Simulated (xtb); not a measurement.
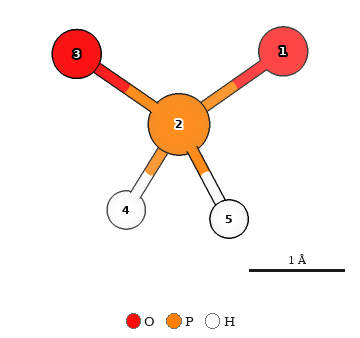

*The input geometry (ball-and-stick view, seen at a tilt; atoms are numbered from 1 in the order of the input).*

Energy and gradient calculation, with input and output: PH2O2 (charge −1)

The run: energy and gradient calculation of PH2O2, charge −1, multiplicity 3, SMILES O=[PH2][O-]. Method and program: GFN2-xTB (xtb 6.7.1).

The geometry is that of the parent species in another charge or spin state. The geometry comes from this level: GFN2-xTB.

**Input file (coord)**
```
$coord angs
    -0.5697500     0.4180600     1.3449000  O
     0.0239900    -0.0294100     0.0671100  P
     1.0871300    -1.0561400     0.1054000  O
    -0.9934700    -0.4177900    -0.8312300  H
     0.4521000     1.0852900    -0.6861900  H
$end
```

**File input.inp**
```
$chrg -1
$spin 2
$end
```

Run on 1 thread of Intel Xeon (Sapphire Rapids), 256 GiB of memory available, shared host.

Launch command:
```bash
xtb coord --gfn 2 --json -I input.inp --grad > coord.out 2> xtb.err
```

**The program's output**
```
* xtb version 6.7.1
   ID    Z sym.   atoms
    1    8 O      1, 3
    2   15 P      2
    3    1 H      4, 5

           -------------------------------------------------
          |                Calculation Setup                |
           -------------------------------------------------

          program call               : xtb coord --gfn 2 --json -I input.inp --grad
          coordinate file            : coord
          omp threads                :                     1

           -------------------------------------------------
          |                 G F N 2 - x T B                 |
           -------------------------------------------------

      * Hamiltonian:
        H0-scaling (s, p, d)           1.850000    2.230000    2.230000
        zeta-weighting                 0.500000
      * Dispersion:
        s8                             2.700000
        a1                             0.520000
        a2                             5.000000
        s9                             5.000000
      * Repulsion:
        kExp                           1.500000    1.000000
        rExp                           1.000000
      * Coulomb:
        alpha                          2.000000
        third order                    shell-resolved
        anisotropic                    true
        a3                             3.000000
        a5                             4.000000
        cn-shift                       1.200000
        cn-exp                         4.000000
        max-rad                        5.000000

          ...................................................
          :                      SETUP                      :
          :.................................................:
          :  # basis functions                  20          :
          :  # atomic orbitals                  19          :
          :  # shells                            9          :
          :  # electrons                        20          :
          :  max. iterations                   250          :
          :  Hamiltonian                  GFN2-xTB          :
          :  restarted?                      false          :
          :  GBSA solvation                  false          :
          :  PC potential                    false          :
          :  electronic temp.          300.0000000     K    :
          :  accuracy                    1.0000000          :
          :  -> integral cutoff          0.2500000E+02      :
          :  -> integral neglect         0.1000000E-07      :
          :  -> SCF convergence          0.1000000E-05 Eh   :
          :  -> wf. convergence          0.1000000E-03 e    :
          :  Broyden damping             0.4000000          :
          :  net charge                         -1          :
          :  unpaired electrons                  2          :
          ...................................................

 iter      E             dE          RMSdq      gap      omega  full diag
   1    -11.7186100 -0.117186E+02  0.120E+01    0.89       0.0  T
   2    -11.7393601 -0.207501E-01  0.646E+00    0.54       1.0  T
   3    -11.7267592  0.126009E-01  0.505E+00    0.78       1.0  T
   4    -11.7695920 -0.428327E-01  0.248E+00    0.81       1.0  T
   5    -11.7738777 -0.428576E-02  0.119E+00    1.05       1.0  T
   6    -11.7739224 -0.446951E-04  0.139E+00    1.15       1.0  T
   7    -11.7743944 -0.471990E-03  0.112E+00    1.19       1.0  T
   8    -11.7743443  0.501118E-04  0.642E-01    1.38       1.0  T
   9    -11.7751371 -0.792845E-03  0.373E-01    1.41       1.0  T
  10    -11.7750772  0.599761E-04  0.304E-01    1.41       1.0  T
  11    -11.7753141 -0.236970E-03  0.139E-01    1.40       1.0  T
  12    -11.7753687 -0.545522E-04  0.162E-02    1.40       2.8  T
  13    -11.7753692 -0.480630E-06  0.909E-03    1.40       4.9  T
  14    -11.7753694 -0.214298E-06  0.323E-03    1.40      13.8  T
  15    -11.7753694 -0.242190E-07  0.371E-04    1.40     120.6  T
  16    -11.7753694 -0.387267E-09  0.156E-04    1.40     287.5  T

   *** convergence criteria satisfied after 16 iterations ***

         #    Occupation            Energy/Eh            Energy/eV
      -------------------------------------------------------------
         1        2.0000           -0.5128221             -13.9546
       ...           ...                  ...                  ...
         5        2.0000           -0.3465096              -9.4290
         6        2.0000           -0.3422779              -9.3139
         7        2.0000           -0.2979207              -8.1068
         8        2.0000           -0.2772478              -7.5443
         9        1.8293           -0.2653444              -7.2204
        10        1.1707           -0.2623408              -7.1387
        11        1.0000            0.0097041               0.2641 (HOMO)
        12                          0.0612536               1.6668 (LUMO)
        13                          0.1338551               3.6424
        14                          0.2482350               6.7548
        15                          0.2780224               7.5654
        16                          0.3304201               8.9912
       ...                                ...                  ...
        19                          1.2046371              32.7798
      -------------------------------------------------------------
                  HL-Gap            0.0515494 Eh            1.4027 eV
             Fermi-level           -0.1141819 Eh           -3.1070 eV

 transition dipole moment (au) for excitation:          10          11
     X       Y       Z
   0.2837   0.2944   0.0288  total (au/Debye):    0.410   1.042
 dE (eV)             :    7.403
 oscillator strength :  0.43080E-01

 SCC (total)                   0 d,  0 h,  0 min,  0.003 sec
 SCC setup                      ...        0 min,  0.000 sec (  2.032%)
 Dispersion                     ...        0 min,  0.000 sec (  0.766%)
 classical contributions        ...        0 min,  0.000 sec (  0.364%)
 integral evaluation            ...        0 min,  0.000 sec ( 11.290%)
 iterations                     ...        0 min,  0.002 sec ( 52.924%)
 molecular gradient             ...        0 min,  0.001 sec ( 17.124%)
 printout                       ...        0 min,  0.001 sec ( 15.259%)

         :::::::::::::::::::::::::::::::::::::::::::::::::::::
         ::                     SUMMARY                     ::
         :::::::::::::::::::::::::::::::::::::::::::::::::::::
         :: total energy             -11.706942040893 Eh    ::
         :: gradient norm              0.055993093161 Eh/a0 ::
         :: HOMO-LUMO gap              1.402731613570 eV    ::
         ::.................................................::
         :: SCC energy               -11.775369332385 Eh    ::
         :: -> isotropic ES            0.051385501829 Eh    ::
         :: -> anisotropic ES         -0.005276389887 Eh    ::
         :: -> anisotropic XC          0.000256055889 Eh    ::
         :: -> dispersion             -0.001890507500 Eh    ::
         :: repulsion energy           0.068427291492 Eh    ::
         :: add. restraining           0.000000000000 Eh    ::
         :: total charge              -1.000000000000 e     ::
         :::::::::::::::::::::::::::::::::::::::::::::::::::::

           -------------------------------------------------
          |                Property Printout                |
           -------------------------------------------------

    * Orbital Energies and Occupations

         #    Occupation            Energy/Eh            Energy/eV
      -------------------------------------------------------------
         1        2.0000           -0.5128221             -13.9546
         2        2.0000           -0.4957113             -13.4890
         3        2.0000           -0.4255229             -11.5791
         4        2.0000           -0.3523702              -9.5885
         5        2.0000           -0.3465096              -9.4290
         6        2.0000           -0.3422779              -9.3139
         7        2.0000           -0.2979207              -8.1068
         8        2.0000           -0.2772478              -7.5443
         9        1.8293           -0.2653444              -7.2204
        10        1.1707           -0.2623408              -7.1387
        11        1.0000            0.0097041               0.2641 (HOMO)
        12                          0.0612536               1.6668 (LUMO)
        13                          0.1338551               3.6424
        14                          0.2482350               6.7548
        15                          0.2780224               7.5654
        16                          0.3304201               8.9912
        17                          1.0468040              28.4850
        18                          1.1783257              32.0639
        19                          1.2046371              32.7798
      -------------------------------------------------------------
                  HL-Gap            0.0515494 Eh            1.4027 eV
             Fermi-level           -0.1141819 Eh           -3.1070 eV

     #   Z          covCN         q      C6AA      α(0)
     1   8 O        0.808    -0.155    17.370     5.587
     2  15 P        3.568    -1.093   220.257    26.660
     3   8 O        0.808    -0.155    17.371     5.587
     4   1 H        0.976     0.202     1.085     1.628
     5   1 H        0.976     0.202     1.086     1.628

 Mol. C6AA /au·bohr⁶  :        625.899985
 Mol. C8AA /au·bohr⁸  :      23680.431535
 Mol. α(0) /au        :         41.089433

Wiberg/Mayer (AO) data.
largest (>0.10) Wiberg bond orders for each atom

 ---------------------------------------------------------------------------
     #   Z sym  total        # sym  WBO       # sym  WBO       # sym  WBO
 ---------------------------------------------------------------------------
     1   8 O    2.367 --     2 P    2.145     3 O    0.108
     2  15 P    5.736 --     1 O    2.145     3 O    2.144     5 H    0.723
                             4 H    0.723
     3   8 O    2.367 --     2 P    2.144     1 O    0.108
     4   1 H    0.866 --     2 P    0.723
     5   1 H    0.867 --     2 P    0.723
 ---------------------------------------------------------------------------

Topologies differ in total number of bonds
Writing topology from bond orders to xtbtopo.mol

molecular dipole:
                 x           y           z       tot (Debye)
 q only:       -0.408       0.503      -1.144
   full:       -0.432       0.532      -1.210       3.534
molecular quadrupole (traceless):
                xx          xy          yy          xz          yz          zz
 q only:       -0.012       2.138       0.340       1.091      -0.793      -0.328
  q+dip:       -0.168       3.010       0.372       1.745      -1.356      -0.205
   full:       -0.112       2.470       0.324       1.396      -1.072      -0.212

           -------------------------------------------------
          | TOTAL ENERGY              -11.706942040893 Eh   |
          | GRADIENT NORM               0.055993093161 Eh/α |
          | HOMO-LUMO GAP               1.402731613570 eV   |
           -------------------------------------------------

------------------------------------------------------------------------
------------------------------------------------------------------------
 total:
 *  cpu-time:     0 d,  0 h,  0 min,  0.012 sec
 * ratio c/w:     1.000 speedup
 SCF:
 *  cpu-time:     0 d,  0 h,  0 min,  0.003 sec
 * ratio c/w:     1.000 speedup
```

**Standard error**
```
normal termination of xtb
```

**Summary**

```tsv
quantity	value
outcome	converged
electrons treated	20
total energy	−11.706942 hartree
dispersion energy	−0.001891 hartree
basis functions	20
largest force	1.817 eV/Å
peak memory	0.068 GiB
```
